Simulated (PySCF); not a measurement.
**C$_{4}$H$_{6}$F$_{3}$NSi: density, localisation and related maps**

Input

```
{"job": {"kind": "uv", "xc": "PBE0", "basis": "def2-SVPD", "nstates": 8, "ntriplets": 3}, "charge": 0, "multiplicity": 1}
C     -1.840158    -0.429309    -1.632401
C     -0.850142    -1.040257    -0.999365
Si     0.610085    -0.171459    -0.202491
N      0.032877     1.274617     0.503939
C      0.246434     2.502995     0.429674
C      1.074379    -1.185690     1.391750
F      1.344771    -2.475627     1.091469
F      2.182777    -0.715750     2.004707
F      0.115299    -1.219675     2.332677
H     -2.654923    -0.970700    -2.087165
H     -1.881471     0.644357    -1.715589
H     -0.860729    -2.121976    -0.945859
H      1.826437    -0.225943    -1.022680
H      0.997281     2.966365    -0.212926
H     -0.347331     3.176042     1.042348
```

Run with:

```sh
OMP_NUM_THREADS=1 python probes_run.py task.json out
```

Geometry: GFN2-xTB.

Level of theory: PySCF, PBE0/def2-SVPD, SCF density, gas phase.

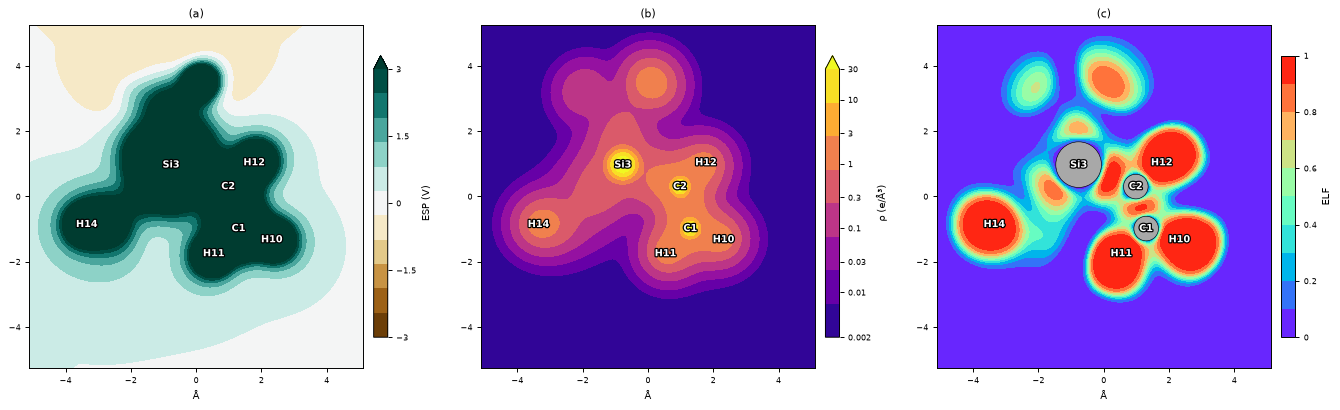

Figure 1. (a) molecular electrostatic potential; (b) total electron density; (c) ELF on the plane of atoms C2, C1 and H11. Grey discs cover the atomic cores in the ELF map.

Question: What do the fields say about this system?

Answer:
- The plane passes through C, Si and H nuclei.
- C–C (1.32 Å): ρ at the midpoint is about 2.3 e/Å³; the ELF peaks at about 0.90 between the atoms: a short, multiple covalent bond.
- C–Si (1.88 Å): ρ at the midpoint is about 0.97 e/Å³; the ELF peaks at about 0.95 between the atoms (a shared electron pair).
- C–H (1.08 Å): ρ at the midpoint is about 2 e/Å³; the ELF climbs to about 1 towards the hydrogen, as it does in any bond to H (an ordinary covalent bond to hydrogen).
- The ELF also peaks beside F7, away from the bonds: lone-pair regions.
- In this plane, outside the dense part of the molecule, the potential is most negative (−0.8 V) near F7, which lies off the plane.

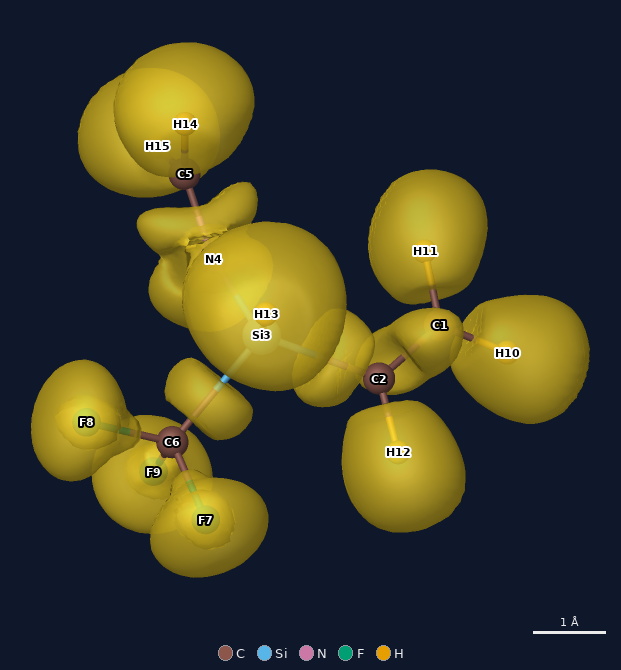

Figure 2. Isosurface of the electron localisation function at 0.75 (yellow), seen at a tilt. Core shells and regions of very low density are left out.

Question: What do the ELF domains correspond to?

Answer: The surface consists of one region between bonded C–C atoms (shared pairs), two regions between bonded C–Si atoms (shared pairs), six regions around hydrogen nuclei, three regions on F in which the atom's valence shell and bonds are merged and one region on N in which the atom's valence shell and bonds are merged. Profiles from the grid: C–N (1.25 Å): the ELF peaks at about 0.90 between the atoms (a short, multiple covalent bond).

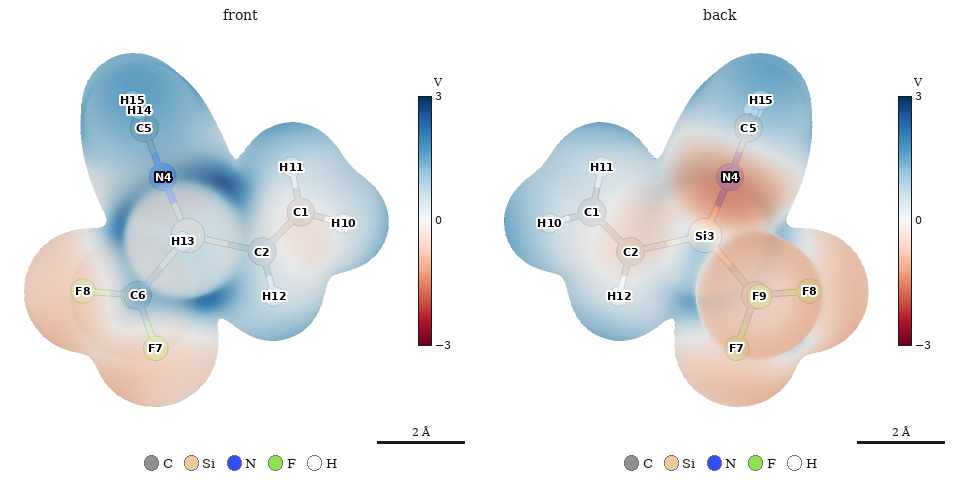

Figure 3. The molecular electrostatic potential painted on the density surface at 0.004 e/bohr³, seen from the front and from behind; the colour scale runs from red (negative) to blue (positive).

Question: Which sites attract a positive test charge, and which a negative one?

Answer: A positive charge is drawn to the negative regions and a negative charge to the positive ones. The most negative region (about −1.4 V, or −32 kcal/mol for a unit charge) lies over N4, the most positive (about +2.4 V, or +55 kcal/mol for a unit charge) over Si3. N4 is a likely acceptor of a hydrogen bond.

Question: What dipole moment does the calculation give?

Answer: Its dipole moment is 4.07 D.

Time and hardware: the TDDFT PBE0/def2-SVPD run behind this (15 atoms in its input) took 1.8 min on one thread of Arm Neoverse N1, with a peak memory of 0.96 GiB. The host was shared, so the time is rough.
